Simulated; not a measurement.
# Band structure of honeycomb AlN bilayer

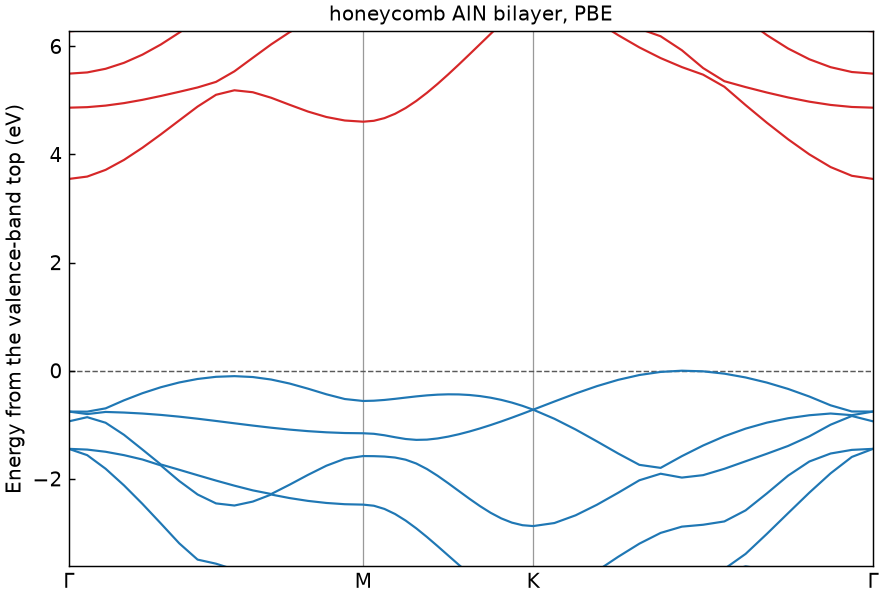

Honeycomb AlN bilayer, a = 3.192 Å in the plane. The plot shows bands calculated with the PBE functional (a plane-wave cutoff of 420 eV and 18 × 18 × 1 k-points). Zero is the top of the valence band.

Along this path the valence-band top lies between K and Γ (about 44 % of the way from K) and the conduction-band bottom at Γ. The gap between them is 3.55 eV and indirect; the smallest vertical gap is 4.30 eV, at Γ. PBE as a rule gives too small a gap, so the measured one is probably larger.

| point | highest filled (eV) | lowest empty (eV) | difference (eV) |
| --- | --- | --- | --- |
| Γ | −0.76 | 3.55 | 4.30 |
| M | −0.56 | 4.61 | 5.17 |
| K | −0.72 | 6.86 | 7.59 |

Some of these levels lie outside the frame of the plot.

Cost of the run (SCF, bands and DOS, PBE-D3(BJ), AlN, 4 atoms, k-mesh 18×18×1, cutoff 420 eV): 13 s of wall time on 2 threads of Arm Neoverse N1, shared host.
